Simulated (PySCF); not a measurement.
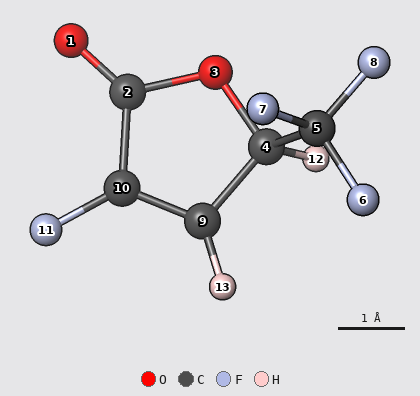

The structure (ball-and-stick view, seen at a tilt; atoms are numbered from 1 in the order of the input). Bond lengths as drawn: C–C 1.33 to 1.55 Å, C–F 1.32 to 1.34 Å, C–H 1.07 to 1.10 Å and C–O 1.19 to 1.41 Å.

Spin–spin coupling calculation, with input and output: C₅H₂F₄O₂

- system: C₅H₂F₄O₂
- method: PBE0/STO-3G indirect spin-spin coupling, non-relativistic, gas phase (PySCF 2.14.0)

The geometry comes from this level: GFN2-xTB. Figures and captions count atoms from 1; the log counts them from 0 in places.

Input
```
{"job": {"kind": "j", "xc": "PBE0", "basis": "STO-3G"}, "charge": 0, "multiplicity": 1}
O      2.562614    -0.165428     1.549101
C      1.665467    -0.133965     0.773208
O      0.556498    -0.924021     0.852803
C     -0.338120    -0.651995    -0.200283
C     -1.670019    -0.128008     0.382001
F     -2.513860     0.191159    -0.607618
F     -1.490121     0.966555     1.118594
F     -2.275888    -1.035251     1.140674
C      0.324584     0.392811    -1.045276
C      1.479337     0.698611    -0.459038
F      2.383524     1.574749    -0.847680
H     -0.565519    -1.580765    -0.741252
H     -0.122885     0.796037    -1.932962
```

The first line tells a small driver script what to run in PySCF; the rest is the geometry in Å.

Launched with:
```bash
OMP_NUM_THREADS=1 python <driver script> task.json out
```

The program's output
```
coarse grid: 13192 points
cycle   1  E = -730.3192039586  dE =  2.797e+00  |g| = 1.129e+00  |ddm| = 5.363e+00
cycle   2  E = -729.5696328373  dE =  7.496e-01  |g| = 2.129e+00  |ddm| = 3.673e+00
cycle   3  E = -730.6611713247  dE = -1.092e+00  |g| = 4.581e-01  |ddm| = 2.643e+00
cycle   4  E = -730.7204649880  dE = -5.929e-02  |g| = 1.373e-01  |ddm| = 7.493e-01
cycle   5  E = -730.7257358439  dE = -5.271e-03  |g| = 3.811e-02  |ddm| = 1.876e-01
cycle   6  E = -730.7261325579  dE = -3.967e-04  |g| = 7.235e-03  |ddm| = 4.863e-02
cycle   7  E = -730.7261471081  dE = -1.455e-05  |g| = 3.363e-03  |ddm| = 1.331e-02
cycle   8  E = -730.7261504547  dE = -3.347e-06  |g| = 5.524e-04  |ddm| = 4.785e-03
final grid: 135616 points
cycle   9  E = -730.6412775477  dE =  1.523e-06  |g| = 8.533e-03  |ddm| = 1.961e-02
cycle  10  E = -730.6412464447  dE =  3.110e-05  |g| = 1.357e-02  |ddm| = 2.527e-02
cycle  11  E = -730.6412959979  dE = -4.955e-05  |g| = 2.473e-03  |ddm| = 1.721e-02
cycle  12  E = -730.6412978818  dE = -1.884e-06  |g| = 1.305e-04  |ddm| = 3.356e-03
cycle  13  E = -730.6412978867  dE = -4.883e-09  |g| = 4.095e-05  |ddm| = 2.075e-04
cycle  14  E = -730.6412978872  dE = -4.948e-10  |g| = 1.029e-05  |ddm| = 6.164e-05
```

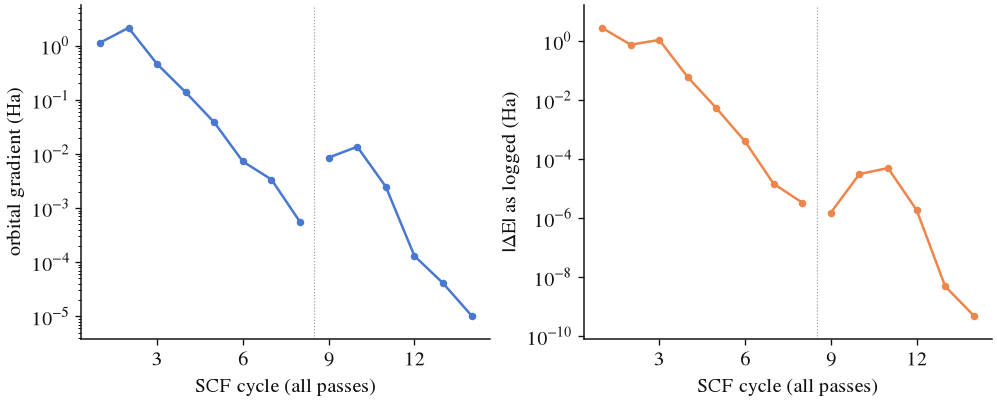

Convergence of the self-consistent field: orbital gradient and size of the energy change against the SCF cycle. The dotted line marks the change from a coarse to the final integration grid. The first 8 cycles use a coarse grid, the final grid takes over at cycle 9, and the field converges after 14 cycles in all.

```
converged SCF energy = -730.6412978872

Indirect spin-spin couplings (Hz)
  i      j    bonds     total        FC       PSO       DSO        SD
  0 O    7 F    5     -0.762    -0.058    -0.485     0.092    -0.311
  0 O   10 F    3     -2.305     0.356    -4.525     0.010     1.854
  0 O   11 H    4     -0.697    -1.133     0.232     0.204         -
  0 O   12 H    4      0.757     0.213     0.306     0.238         -
  1 C    7 F    4      0.215     0.077     0.349    -0.141    -0.071
  1 C   10 F    2      4.804     4.787    -1.679     0.193     1.503
  1 C   11 H    3     -0.232     0.011    -0.004    -0.239         -
  1 C   12 H    3      6.733     7.080     0.006    -0.353         -
  2 O    5 F    3      0.478     1.408    -0.518     0.121    -0.533
  2 O    6 F    3      0.782     0.352     0.360    -0.140     0.210
  2 O    7 F    3      0.247     0.202    -0.033    -0.126     0.204
  2 O   10 F    3      1.685     1.623     0.614     0.142    -0.695
  2 O   11 H    2     -3.950    -3.593    -0.265    -0.092         -
  2 O   12 H    3      1.626     1.146     0.257     0.224         -
  3 C    5 F    2      8.625     8.108    -0.171     0.343     0.345
  3 C    6 F    2     10.587     7.699     1.153     0.328     1.407
  3 C    7 F    2     10.524     7.956     0.991     0.308     1.268
  3 C   10 F    3     -4.389    -2.943    -1.208    -0.213    -0.025
  3 C   11 H    1    119.706   118.372    -0.311     1.645         -
  3 C   12 H    2      0.486     0.611    -0.141     0.016         -
  4 C    5 F    1   -246.598  -222.943   -26.661     1.972     1.034
  4 C    6 F    1   -250.262  -225.707   -27.373     2.029     0.788
  4 C    7 F    1   -251.242  -226.216   -27.670     1.989     0.654
  4 C   10 F    4      2.801     2.316     0.355    -0.104     0.234
  4 C   11 H    2     -4.448    -5.100     0.121     0.531         -
  4 C   12 H    3      1.454     1.196     0.034     0.224         -
  5 F    6 F    2     81.708   -24.717    55.529     0.683    50.213
  5 F    7 F    2     77.873   -24.689    51.929     0.582    50.051
  5 F    8 C    3     -0.609    -0.756     0.151     0.262    -0.266
  5 F    9 C    4      0.698     0.259     0.309    -0.095     0.226
  5 F   10 F    5      2.438     0.259     1.657    -0.532     1.053
  5 F   11 H    3     -0.473    -1.874     1.341     0.600    -0.540
  5 F   12 H    4      0.811     0.090    -0.501     1.187     0.034
  6 F    7 F    2     60.018   -25.217    37.827     0.661    46.747
  6 F    8 C    3     -0.663    -0.902     0.196     0.253    -0.211
  6 F    9 C    4      0.534     0.244    -0.013     0.191     0.112
  6 F   10 F    5      1.264     0.208     0.742    -0.170     0.484
  6 F   11 H    3      0.630     0.426     1.911    -1.653    -0.054
  6 F   12 H    4      0.836     0.146     0.954    -0.083    -0.181
  7 F    8 C    3     -0.877    -0.756     0.301    -0.228    -0.195
  7 F    9 C    4      0.470     0.288     0.268    -0.204     0.118
  7 F   10 F    5     -1.100    -0.077     0.491    -0.890    -0.624
  7 F   11 H    3     -0.847    -2.514     1.430     0.730    -0.493
  8 C   10 F    2      5.987    10.583   -19.282    -0.067    14.753
  8 C   11 H    2     -8.179    -8.212    -0.080     0.113         -
  8 C   12 H    1    144.590   143.918    -0.649     1.321         -
  9 C   10 F    1   -291.103  -250.566   -32.635     1.537    -9.438
  9 C   11 H    3      5.713     5.946    -0.045    -0.187         -
  9 C   12 H    2     -6.341    -5.052    -1.064    -0.225         -
 10 F   11 H    4      4.443     5.310     0.624    -1.150    -0.341
 10 F   12 H    3    -10.067    -6.175    -2.283    -0.287    -1.321
 11 H   12 H    3      2.696     2.864     0.094    -0.262         -
```

Results in brief

- outcome: converged
- total energy: −730.641298 hartree
- HOMO: −4.97 eV
- LUMO: 1.54 eV
- dipole moment: 2.55 D
- hardware: 1 CPU thread, shared host
- wall time: 8.4 s
- peak memory: 0.68 GiB

Remarks

Settings chosen away from the usual ones: PBE0/STO-3G.

Hardware used: one thread of Arm Neoverse V1. The machine was shared with other jobs.
